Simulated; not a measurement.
# H₂SiTe₂ with the probe H2O: a probe moved round a molecule

Aim: map the energy of H₂SiTe₂ (SMILES [SiH2]1[Te][Te]1) with the probe H2O over two coordinates, and find its wells, ridges and stiffness.

Computed with an electronic-structure code. Level: RKS B3LYP-D4/def2-SVPD.

## (1) Starting geometry

SMILES `[SiH2]1[Te][Te]1`, 5 atoms, charge 0, spin multiplicity 1.

Atoms are counted from 1 here; the program's logs count them from 0.

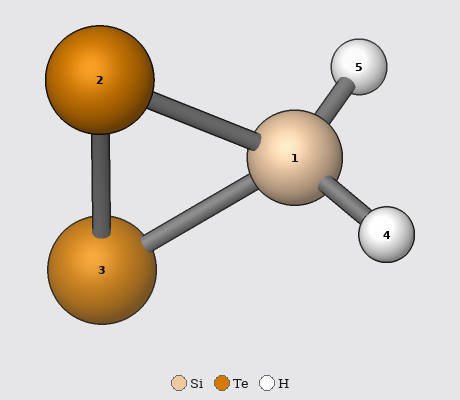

The starting geometry (silicon light orange, tellurium orange, hydrogen white); atoms are numbered from 1 in the order of the file.

Geometry (Å):

```
Si   -0.3548    0.2498   -0.2298
Te    1.2845    0.2750    1.6572
Te    0.9753   -1.8663   -0.1938
H    -0.0996    1.1941   -1.3647
H    -1.8054    0.1473    0.1312
```

This geometry comes from a loose relaxation at PBE in a small basis, which is not shown.

## (2) Geometry optimisation

input.yaml reads:

```yaml
crystal:
  periodic: [false, false, false]
  atoms:
    - { symbol: Si, position_ang: [-0.354832, 0.249836, -0.229787] }
    - { symbol: Te, position_ang: [1.284503, 0.274999, 1.657158] }
    - { symbol: Te, position_ang: [0.975347, -1.866254, -0.193835] }
    - { symbol: H, position_ang: [-0.099634, 1.194145, -1.364734] }
    - { symbol: H, position_ang: [-1.805395, 0.147275, 0.131197] }
basis:
  gaussian: { orbitals: def2-SVPD }
hamiltonian:
  xc: { name: B3LYP }
  dispersion: d4
output:
  forces: true
relax:
  f_tol: 0.003
  max_steps: 120
```

Started as:

```console
$ dft run input.yaml --threads 1 --pin off --max-ram 2560MiB --backend cpu --events-out ev --progress --plain --runs-dir out
```

Log (excerpt; [...] marks lines left out):

```text
Warning: RAYON_NUM_THREADS=1 ignored (pool sized by the plan → 1); use --threads N
[...]
Functional definition: B3LYP
[...]
1403 factors; integrals over basis functions are off by at most 5.6e-4 eV
[...]
mean field -22500.50351031 eV, -826.8782526149 hartree, gradient 3.0e-5 eV, S^2 0.000000; 0 other end points of the search recorded, 0 dependent functions left out
[...]
reference -22500.50378360 eV, -826.8782626582 hartree; 32, 32 occupied and 78, 78 virtual orbitals, 1403 factors
relax step   1: F+E_penalty+E_count = -22500.82832963 eV  Δ(F+E_penalty+E_count) = +0.000e0 eV  max|allowed force component| = 2.516e-1 eV/Å  Δτ_max = 0.0000 Å  (26 SCF iters, accepted)
[...]
relax step   4: F+E_penalty+E_count = -22500.83289775 eV  Δ(F+E_penalty+E_count) = +6.992e-5 eV  max|allowed force component| = 5.417e-2 eV/Å  Δτ_max = 0.0051 Å  (31 SCF iters, rejected (line search))
[...]
relax step   5: F+E_penalty+E_count = -22500.83303618 eV  Δ(F+E_penalty+E_count) = -6.851e-5 eV  max|allowed force component| = 7.108e-4 eV/Å  Δτ_max = 0.0020 Å  (22 SCF iters, accepted)
1403 factors; integrals over basis functions are off by at most 5.3e-4 eV
mean field -22500.50796899 eV, -826.8784164682 hartree, gradient 8.7e-5 eV, S^2 0.000000; 1 other end points of the search recorded, 0 dependent functions left out
[...]
reference -22500.50824178 eV, -826.8784264933 hartree; 32, 32 occupied and 78, 78 virtual orbitals, 1403 factors
Total energy: -22500.83330897 eV, -826.8903724922 hartree
Atom 0 at    -0.354842     0.249856    -0.229767 Å, force    -0.000044     0.000030    -0.000029 eV/Å
Atom 1 at     1.280840     0.283390     1.658844 Å, force     0.000293     0.000414     0.000624 eV/Å
Atom 2 at     0.970154    -1.868400    -0.201268 Å, force     0.000129    -0.000711    -0.000350 eV/Å
Atom 3 at    -0.104537     1.185273    -1.353671 Å, force    -0.000030     0.000231    -0.000262 eV/Å
Atom 4 at    -1.791627     0.149882     0.125863 Å, force    -0.000348     0.000036     0.000017 eV/Å
Dipole moment:    -0.173145     0.121918    -0.112115 e Å
```

Run time: 20 s. Hardware: 1 thread of AMD EPYC 9R45 (Zen 5), shared host; peak memory 0.32 GiB.

Relaxation path: (the energy doesn't fall at every step)

```csv
step,energy from step 1 (eV),largest force component (eV/Å)
1,0.0000,0.2516
2,0.0061,0.2707
3,-0.0046,0.0381
4,-0.0046,0.0542
5,-0.0047,0.0007
```

Bonds that changed most:

```csv
bond,before (Å),after (Å),change (Å)
Si1–H5,1.498,1.484,-0.015
Si1–H4,1.498,1.484,-0.015
Te2–Te3,2.847,2.861,+0.014
Si1–Te2,2.500,2.499,-0.001
Si1–Te3,2.500,2.499,-0.001
```

## (3) Reference: H₂O by itself

input.yaml reads:

```yaml
crystal:
  periodic: [false, false, false]
  atoms:
    - { symbol: H, position_ang: [-0.004442, 0.0, -0.009228] }
    - { symbol: O, position_ang: [-0.003186, 0.0, 0.962675] }
    - { symbol: H, position_ang: [0.937628, 0.0, 1.206553] }
basis:
  gaussian: { orbitals: def2-SVPD }
hamiltonian:
  xc: { name: B3LYP }
  dispersion: d4
output:
  forces: true
relax:
  f_tol: 0.003
  max_steps: 120
```

Started as:

```console
$ dft run input.yaml --threads 1 --pin off --max-ram 2560MiB --backend cpu --events-out ev --progress --plain --runs-dir out
```

Log (excerpt; [...] marks lines left out):

```text
Warning: RAYON_NUM_THREADS=1 ignored (pool sized by the plan → 1); use --threads N
[...]
[... 1 set-up line as earlier in the session ...]
[...]
313 factors; their error is unknown
[...]
mean field -2078.41325639 eV, -76.3802783733 hartree, gradient 1.8e-5 eV, S^2 0.000000; 0 other end points of the search recorded, 0 dependent functions left out
[...]
reference -2078.41343015 eV, -76.3802847587 hartree; 5, 5 occupied and 34, 34 virtual orbitals, 313 factors
relax step   1: F+E_penalty+E_count = -2078.42176044 eV  Δ(F+E_penalty+E_count) = +0.000e0 eV  max|allowed force component| = 3.984e-1 eV/Å  Δτ_max = 0.0000 Å  (22 SCF iters, accepted)
[...]
relax step   3: F+E_penalty+E_count = -2078.42481098 eV  Δ(F+E_penalty+E_count) = -3.208e-4 eV  max|allowed force component| = 2.064e-2 eV/Å  Δτ_max = 0.0022 Å  (29 SCF iters, accepted)
[...]
relax step   4: F+E_penalty+E_count = -2078.42485372 eV  Δ(F+E_penalty+E_count) = -4.274e-5 eV  max|allowed force component| = 8.249e-4 eV/Å  Δτ_max = 0.0015 Å  (21 SCF iters, accepted)
313 factors; their error is unknown
mean field -2078.41640371 eV, -76.3803940349 hartree, gradient 7.5e-6 eV, S^2 0.000000; 1 other end points of the search recorded, 0 dependent functions left out
[...]
reference -2078.41657753 eV, -76.3804004229 hartree; 5, 5 occupied and 34, 34 virtual orbitals, 313 factors
Total energy: -2078.42502754 eV, -76.3807109551 hartree
Atom 0 at    -0.005656    -0.000000    -0.005478 Å, force     0.000198     0.000000     0.000825 eV/Å
Atom 1 at     0.001962     0.000000     0.958686 Å, force     0.000551    -0.000000    -0.000427 eV/Å
Atom 2 at     0.933694     0.000000     1.206792 Å, force    -0.000749     0.000000    -0.000398 eV/Å
Dipole moment:     0.309548     0.000000    -0.239859 e Å
```

Run time: 0.75 s. Hardware: 1 thread of AMD EPYC 9R45 (Zen 5), shared host; peak memory 0.1 GiB.

Relaxation path:

```csv
step,energy from step 1 (eV),largest force component (eV/Å)
1,0.0000,0.3984
2,-0.0027,0.1346
3,-0.0031,0.0206
4,-0.0031,0.0008
```

Bonds that changed most:

```csv
bond,before (Å),after (Å),change (Å)
O2–H3,0.972,0.964,-0.008
H1–O2,0.972,0.964,-0.008
```

## (4) Setting up the map

The probe is moved over a plane parallel to the molecule's main plane, 3.34 Å above it (x and y are the axes of that plane, centred on the molecule).

First coordinate, x of the probe's H atom: 9 values from −2.72 Å. Second coordinate, y of the probe's H atom: 11 values from −3.40 Å.

Nothing else is relaxed (molecule and probe rigid, the probe upright with H nearest the plane). Energies count from molecule and probe far apart, each relaxed in its own basis (no counterpoise correction). Points are written as (first, second).

The probe H2O moves over a plane: parallel to the molecule's main plane, 3.34 Å above it. The molecule is turned into the frame of its main axes, as the inputs below show.

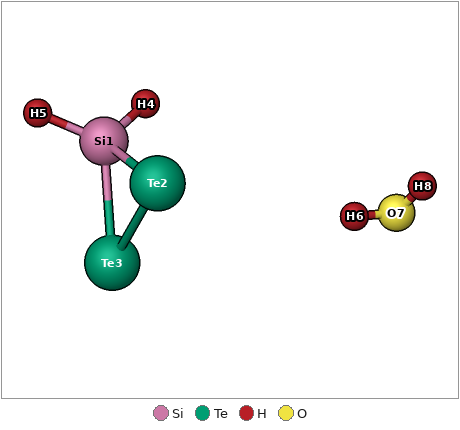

The geometry at (2.72 Å, 2.72 Å).

Of the runs on the grid, 3 are shown in the steps below; the others differ only in the two coordinates.

## (5) Point (2.72 Å, 2.72 Å)

input.yaml reads:

```yaml
crystal:
  periodic: [false, false, false]
  atoms:
    - { symbol: Si, position_ang: [0.0, -1.365731, 0.0] }
    - { symbol: Te, position_ang: [1.430624, 0.682866, 0.0] }
    - { symbol: Te, position_ang: [-1.430624, 0.682865, 0.0] }
    - { symbol: H, position_ang: [0.0, -2.186697, 1.23565] }
    - { symbol: H, position_ang: [0.0, -2.186697, -1.235651] }
    - { symbol: H, position_ang: [2.72, 2.72, 3.34] }
    - { symbol: O, position_ang: [2.72, 2.72, 4.304195] }
    - { symbol: H, position_ang: [3.649743, 2.72, 4.559653] }
basis:
  gaussian: { orbitals: def2-SVPD }
hamiltonian:
  xc: { name: B3LYP }
  dispersion: d4
output:
  forces: true
```

Started as:

```console
$ dft run input.yaml --threads 1 --pin off --max-ram 2560MiB --backend cpu --events-out ev --progress --plain --runs-dir out
```

Log (excerpt; [...] marks lines left out):

```text
Warning: RAYON_NUM_THREADS=1 ignored (pool sized by the plan → 1); use --threads N
[...]
[... 1 set-up line as earlier in the session ...]
[...]
1655 factors; integrals over basis functions are off by at most 1.1e-3 eV
[...]
mean field -24578.92931955 eV, -903.2589922968 hartree, gradient 1.6e-5 eV, S^2 0.000000; 0 other end points of the search recorded, 0 dependent functions left out
[...]
reference -24578.92967597 eV, -903.2590053951 hartree; 37, 37 occupied and 112, 112 virtual orbitals, 1655 factors
Total energy: -24579.27447379 eV, -903.2716764810 hartree
Atom 0 at     0.000000    -1.365731     0.000000 Å, force    -0.026883    -0.017263     0.027831 eV/Å
Atom 1 at     1.430624     0.682866     0.000000 Å, force     0.015906     0.025094    -0.012651 eV/Å
Atom 2 at    -1.430624     0.682865     0.000000 Å, force     0.011513     0.002446     0.001914 eV/Å
Atom 3 at     0.000000    -2.186697     1.235650 Å, force     0.005202     0.004323    -0.002627 eV/Å
Atom 4 at     0.000000    -2.186697    -1.235651 Å, force     0.011862     0.008241    -0.004001 eV/Å
Atom 5 at     2.720000     2.720000     3.340000 Å, force    -0.034918    -0.045473    -0.025581 eV/Å
Atom 6 at     2.720000     2.720000     4.304195 Å, force     0.022798     0.022650     0.017706 eV/Å
Atom 7 at     3.649743     2.720000     4.559653 Å, force    -0.005478    -0.000018    -0.002590 eV/Å
Dipole moment:     0.254959    -0.275444    -0.249149 e Å
```

Run time: 5.5 s. Hardware: 1 thread of AMD EPYC 9R45 (Zen 5), shared host; peak memory 0.42 GiB.

On the map this point reads −16 meV.

## (6) Point (−1.36 Å, 0.68 Å)

input.yaml: that of step 5 with these lines changed.

```diff
@@ -8,5 +8,5 @@
     - { symbol: H, position_ang: [0.0, -2.186697, -1.235651] }
-    - { symbol: H, position_ang: [2.72, 2.72, 3.34] }
-    - { symbol: O, position_ang: [2.72, 2.72, 4.304195] }
-    - { symbol: H, position_ang: [3.649743, 2.72, 4.559653] }
+    - { symbol: H, position_ang: [-1.36, 0.68, 3.34] }
+    - { symbol: O, position_ang: [-1.36, 0.68, 4.304195] }
+    - { symbol: H, position_ang: [-0.430257, 0.68, 4.559653] }
 basis:
```

Started as:

```console
$ dft run input.yaml --threads 1 --pin off --max-ram 2560MiB --backend cpu --events-out ev --progress --plain --runs-dir out
```

Log (excerpt; [...] marks lines left out):

```text
Warning: RAYON_NUM_THREADS=1 ignored (pool sized by the plan → 1); use --threads N
[...]
[... 1 set-up line as earlier in the session ...]
[...]
1655 factors; integrals over basis functions are off by at most 1.1e-3 eV
[...]
mean field -24579.01019719 eV, -903.2619644954 hartree, gradient 1.4e-5 eV, S^2 0.000000; 0 other end points of the search recorded, 0 dependent functions left out
[...]
reference -24579.01052832 eV, -903.2619766640 hartree; 37, 37 occupied and 112, 112 virtual orbitals, 1655 factors
Total energy: -24579.38241046 eV, -903.2756430807 hartree
Atom 0 at     0.000000    -1.365731     0.000000 Å, force     0.024018    -0.066407     0.009681 eV/Å
Atom 1 at     1.430624     0.682866     0.000000 Å, force    -0.000066     0.010194     0.010858 eV/Å
Atom 2 at    -1.430624     0.682865     0.000000 Å, force    -0.016538     0.028180     0.090736 eV/Å
Atom 3 at     0.000000    -2.186697     1.235650 Å, force    -0.005093     0.012906    -0.000598 eV/Å
Atom 4 at     0.000000    -2.186697    -1.235651 Å, force    -0.005992     0.014981    -0.001506 eV/Å
Atom 5 at    -1.360000     0.680000     3.340000 Å, force     0.005312     0.014413    -0.181502 eV/Å
Atom 6 at    -1.360000     0.680000     4.304195 Å, force     0.008429    -0.023439     0.099196 eV/Å
Atom 7 at    -0.430257     0.680000     4.559653 Å, force    -0.010069     0.009173    -0.026863 eV/Å
Dipole moment:     0.328822    -0.260980    -0.354346 e Å
```

Wall time 5.7 s (1 thread of AMD EPYC 9R45 (Zen 5), shared host); peak memory 0.43 GiB.

That is −124 meV from the zero.

## (7) The run at (−2.04 Å, −0.68 Å)

input.yaml: that of step 6 with these lines changed.

```diff
@@ -8,5 +8,5 @@
     - { symbol: H, position_ang: [0.0, -2.186697, -1.235651] }
-    - { symbol: H, position_ang: [-1.36, 0.68, 3.34] }
-    - { symbol: O, position_ang: [-1.36, 0.68, 4.304195] }
-    - { symbol: H, position_ang: [-0.430257, 0.68, 4.559653] }
+    - { symbol: H, position_ang: [-2.04, -0.68, 3.34] }
+    - { symbol: O, position_ang: [-2.04, -0.68, 4.304195] }
+    - { symbol: H, position_ang: [-1.110257, -0.68, 4.559653] }
 basis:
```

Started as:

```console
$ dft run input.yaml --threads 1 --pin off --max-ram 2560MiB --backend cpu --events-out ev --progress --plain --runs-dir out
```

Log (excerpt; [...] marks lines left out):

```text
Warning: RAYON_NUM_THREADS=1 ignored (pool sized by the plan → 1); use --threads N
[...]
[... 1 set-up line as earlier in the session ...]
[...]
1655 factors; integrals over basis functions are off by at most 1.1e-3 eV
[...]
mean field -24578.96572902 eV, -903.2603303203 hartree, gradient 7.1e-5 eV, S^2 0.000000; 0 other end points of the search recorded, 0 dependent functions left out
[...]
reference -24578.96606224 eV, -903.2603425656 hartree; 37, 37 occupied and 112, 112 virtual orbitals, 1655 factors
Total energy: -24579.32995663 eV, -903.2737154378 hartree
Atom 0 at     0.000000    -1.365731     0.000000 Å, force     0.025475    -0.023346    -0.046841 eV/Å
Atom 1 at     1.430624     0.682866     0.000000 Å, force    -0.010117    -0.005308     0.025016 eV/Å
Atom 2 at    -1.430624     0.682865     0.000000 Å, force    -0.027684    -0.015467     0.061234 eV/Å
Atom 3 at     0.000000    -2.186697     1.235650 Å, force    -0.005550     0.000558     0.010715 eV/Å
Atom 4 at     0.000000    -2.186697    -1.235651 Å, force    -0.002929    -0.001164     0.010294 eV/Å
Atom 5 at    -2.040000    -0.680000     3.340000 Å, force     0.034981     0.085327    -0.082343 eV/Å
Atom 6 at    -2.040000    -0.680000     4.304195 Å, force    -0.008159    -0.062649     0.043864 eV/Å
Atom 7 at    -1.110257    -0.680000     4.559653 Å, force    -0.006018     0.022049    -0.021940 eV/Å
Dipole moment:     0.345325    -0.202754    -0.321874 e Å
```

Run time: 5.8 s. Hardware: 1 thread of AMD EPYC 9R45 (Zen 5), shared host; peak memory 0.43 GiB.

Energy on the map's scale: −72 meV.

## (8) All points together

99 points were computed. Energies in meV, from molecule and probe far apart, each relaxed in its own basis (no counterpoise correction):

```tsv
y of the probe's H atom (Å) ↓, x of the probe's H atom (Å) →	−2.72	−2.04	−1.36	−0.68	0.00	0.68	1.36	2.04	2.72
3.40	−18	−22	−23	−22	−21	−18	−15	−10	−4
2.72	−34	−42	−46	−45	−43	−40	−36	−28	−16
2.04	−55	−71	−79	−77	−73	−71	−67	−54	−35
1.36	−75	−99	−110	−107	−101	−101	−99	−82	−54
0.68	−84	−111	−124	−119	−111	−112	−113	−96	−63
0.00	−75	−100	−110	−105	−97	−99	−101	−86	−56
−0.68	−54	−72	−80	−76	−70	−72	−72	−60	−38
−1.36	−32	−43	−50	−49	−46	−46	−45	−35	−20
−2.04	−14	−23	−30	−32	−33	−30	−26	−17	−7
−2.72	−4	−10	−17	−22	−26	−22	−14	−6	0
−3.40	3	−1	−7	−13	−16	−12	−6	0	4
```

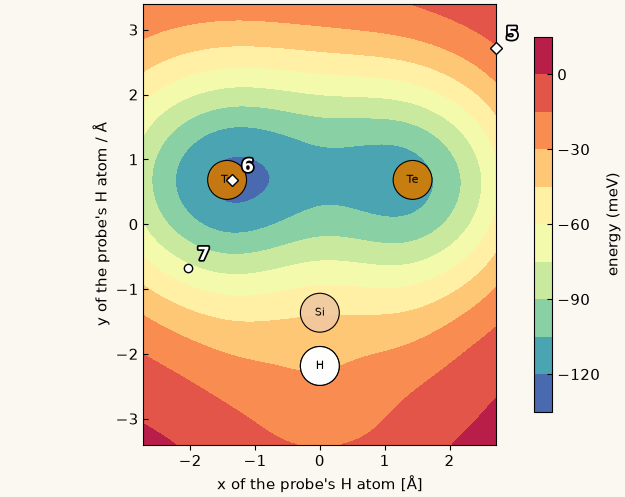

The map; numbers mark the steps of this session that print a point's run. In the figure: filled contours, labelled circles for the molecule's atoms, projected on the plane. Between grid points the surface is interpolated.

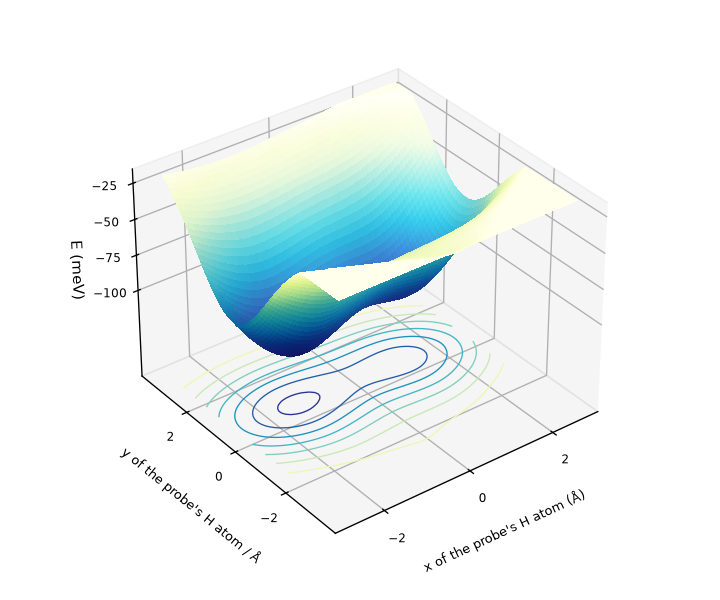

The same map in relief. In the figure: a relief with its contours projected below, the highest walls cut off. Between grid points the surface is interpolated.

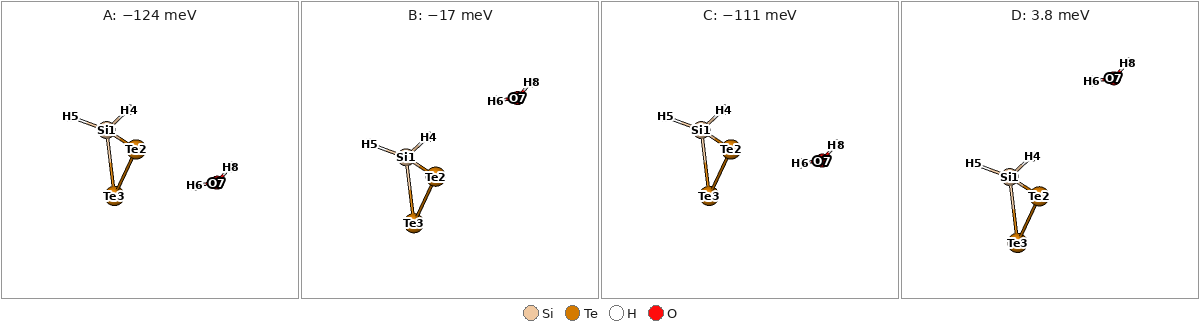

Structures on the grid, at one scale: A at (−1.36 Å, 0.68 Å); B at (2.04 Å, −2.04 Å); C at (0.00 Å, 0.68 Å); D at (2.72 Å, −3.40 Å).

The largest force on an atom (eV/Å) at each point:

```tsv
y of the probe's H atom (Å) ↓, x of the probe's H atom (Å) →	−2.72	−2.04	−1.36	−0.68	0.00	0.68	1.36	2.04	2.72
3.40	0.037	0.046	0.050	0.050	0.049	0.051	0.052	0.048	0.038
2.72	0.060	0.075	0.082	0.079	0.075	0.080	0.085	0.080	0.063
2.04	0.088	0.114	0.123	0.111	0.100	0.112	0.127	0.122	0.096
1.36	0.115	0.150	0.161	0.138	0.114	0.136	0.165	0.163	0.127
0.68	0.127	0.168	0.182	0.152	0.120	0.149	0.184	0.182	0.142
0.00	0.120	0.159	0.172	0.143	0.116	0.142	0.172	0.169	0.131
−0.68	0.096	0.124	0.131	0.110	0.094	0.113	0.133	0.129	0.101
−1.36	0.066	0.082	0.086	0.114	0.125	0.103	0.088	0.085	0.067
−2.04	0.057	0.076	0.104	0.133	0.139	0.114	0.072	0.051	0.041
−2.72	0.060	0.078	0.100	0.113	0.108	0.092	0.066	0.039	0.026
−3.40	0.057	0.070	0.081	0.083	0.076	0.065	0.050	0.033	0.022
```

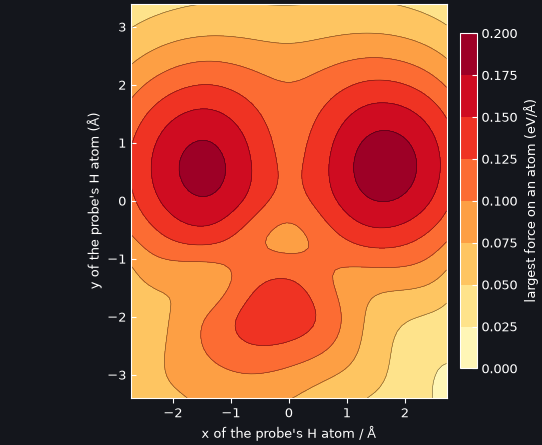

The largest force on an atom over the grid. The picture shows filled contours.

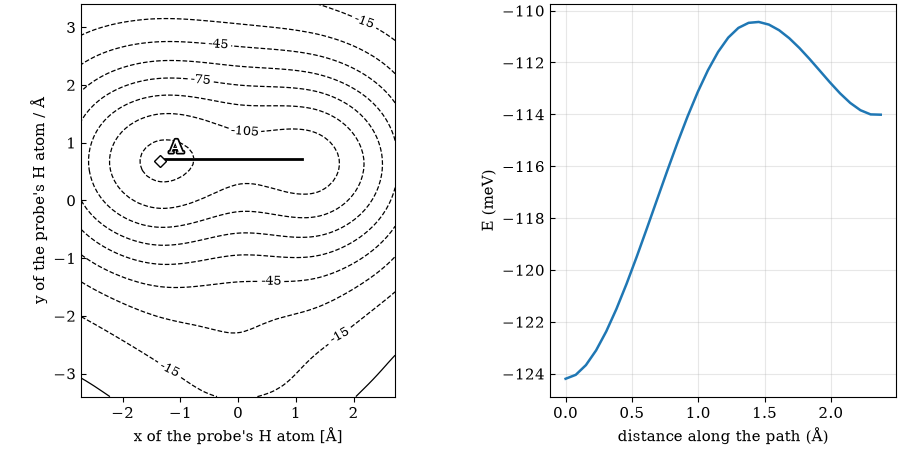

The easiest path on the interpolated surface, from its minimum near A. The picture shows contour lines labelled in meV, a line along the lowest path, the energy along the path at the right. Between grid points the surface is interpolated.

## (9) What came out

| quantity | value |
| --- | --- |
| lowest point | (−1.36 Å, 0.68 Å), −124 meV |
| highest computed point | (2.72 Å, −3.40 Å), 128 meV above the lowest |
| largest force on an atom (eV/Å) | 0.022 at (2.72 Å, −3.40 Å) to 0.184 at (1.36 Å, 0.68 Å); 0.182 at the lowest point |
| time for the whole task | 10 min on 1 thread, shared host |

What this shows: The lowest computed point is at (−1.36 Å, 0.68 Å), −124 meV from molecule and probe far apart, each relaxed in its own basis (no counterpoise correction). The grid is coarse, so the true minimum lies between grid points and may sit elsewhere than the lowest one. A higher local minimum lies near (1.36 Å, 0.68 Å) (11 meV above the lowest at that grid point). The highest computed point, (2.72 Å, −3.40 Å), lies 128 meV above the lowest. On the interpolated surface the easiest way out of the lowest well to the well at (1.36 Å, 0.68 Å) passes a barrier of about 14 meV. Near the minimum the curvatures are about 0.043 and 0.065 eV/Å² along the soft and the stiff direction. Without a counterpoise correction the wells come out somewhat too deep.
